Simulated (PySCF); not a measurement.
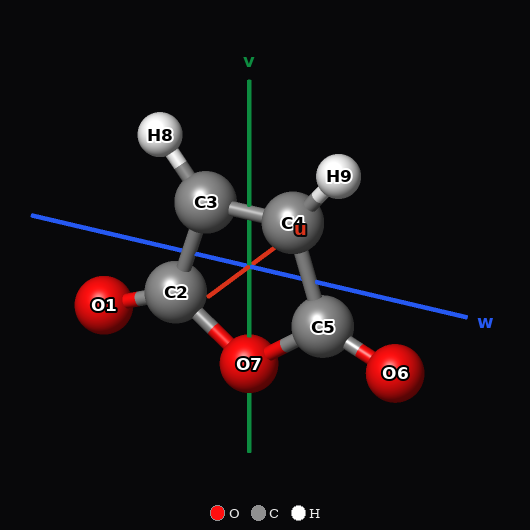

The lines u, v and w are the principal axes of the static dipole polarisability. Computed geometry: PBE0-D3(BJ)/def2-SVP optimisation. No frequency run is at hand to confirm it as a minimum. Level of theory: PBE0/def2-TZVPD (PySCF 2.14.0).

Question. Along which axis is the molecule most polarisable, and along which least?

Answer. Most along w (in the molecular plane, nearly parallel to the C3–C4 bond), least along u (normal to the molecular plane).

Question. Give the three principal values.

Answer. u 32.9, v 51.4, w 79.2 bohr³; mean 54.5, anisotropy 40.4 bohr³.

The TDDFT PBE0/def2-TZVPD run behind this (9 atoms in its input) needed 56 s of wall time on one thread (processor not recorded).
